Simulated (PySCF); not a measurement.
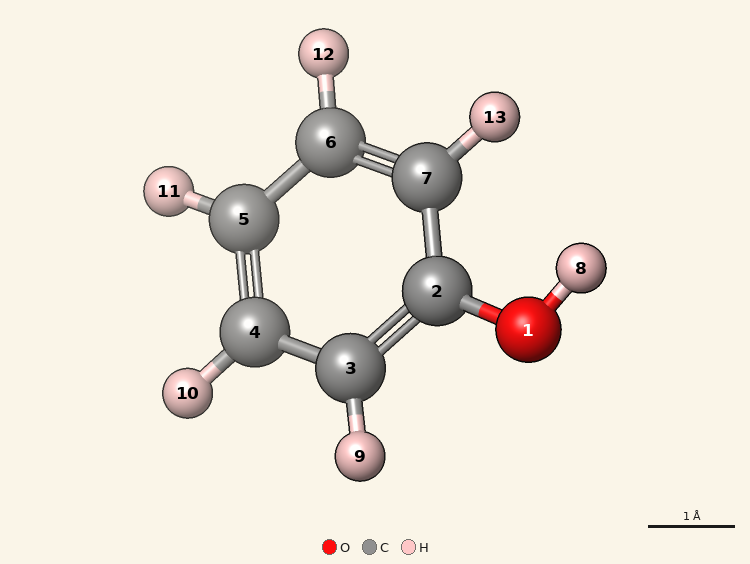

Orthographic view. Distant atoms are faded towards the background colour. The computed structure is the end point of a PBE0-D3(BJ)/def2-SVP optimisation. No frequency run is at hand to confirm it as a minimum.

Write a MOL file (V2000) with the atoms in numerical order, bonds sorted by atom number with the orders drawn, and coordinates in the frame of the picture: x right, y up, z towards the viewer, origin at the mean position.

```
C6H6O
                    3D

 13 13  0  0  0  0  0  0  0  0999 V2000
    1.9700   -0.8600    1.2500 O   0  0  0  0  0  0  0  0  0  0  0  0
    0.9000   -0.4000    0.5700 C   0  0  0  0  0  0  0  0  0  0  0  0
   -0.1200   -1.3100    0.2800 C   0  0  0  0  0  0  0  0  0  0  0  0
   -1.2400   -0.8800   -0.4200 C   0  0  0  0  0  0  0  0  0  0  0  0
   -1.3700    0.4400   -0.8300 C   0  0  0  0  0  0  0  0  0  0  0  0
   -0.3500    1.3500   -0.5300 C   0  0  0  0  0  0  0  0  0  0  0  0
    0.7800    0.9300    0.1600 C   0  0  0  0  0  0  0  0  0  0  0  0
    2.5900   -0.1300    1.3900 H   0  0  0  0  0  0  0  0  0  0  0  0
   -0.0100   -2.3500    0.6000 H   0  0  0  0  0  0  0  0  0  0  0  0
   -2.0400   -1.6000   -0.6500 H   0  0  0  0  0  0  0  0  0  0  0  0
   -2.2600    0.7700   -1.3800 H   0  0  0  0  0  0  0  0  0  0  0  0
   -0.4400    2.3900   -0.8500 H   0  0  0  0  0  0  0  0  0  0  0  0
    1.5800    1.6500    0.4000 H   0  0  0  0  0  0  0  0  0  0  0  0
  1  2  1  0
  1  8  1  0
  2  3  2  0
  2  7  1  0
  3  4  1  0
  3  9  1  0
  4  5  2  0
  4 10  1  0
  5  6  1  0
  5 11  1  0
  6  7  2  0
  6 12  1  0
  7 13  1  0
M  END
```

Timing: the PBE0-D3(BJ)/def2-SVP geometry optimisation behind this (13 atoms in its input) took 28 s on one thread (processor not recorded).
